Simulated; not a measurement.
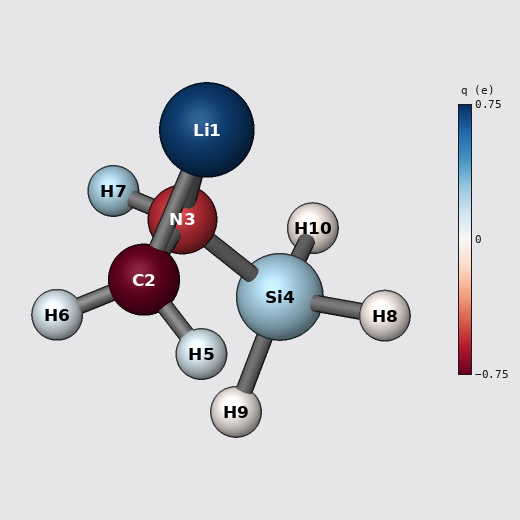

Atoms are coloured by their Mulliken charges. The computed structure is the end point of a PBE0-D4/def2-TZVP optimisation. No frequency run is at hand to confirm it as a minimum. Level of theory: RKS PBE0-D4/def2-TZVP.

Give the Mulliken charges atom by atom.

```csv
atom,value (e)
Li1,0.71
C2,−0.75
N3,−0.55
Si4,0.25
H5,0.11
H6,0.11
H7,0.24
H8,−0.04
H9,−0.03
H10,−0.05
```

Mulliken values depend strongly on the basis set and can even reverse the polarity of a bond.

The PBE0-D4/def2-TZVP run behind this (10 atoms in its input) took 43 s on 2 threads of Arm Neoverse V2. The host was shared, so the time is rough. The program was a development build.
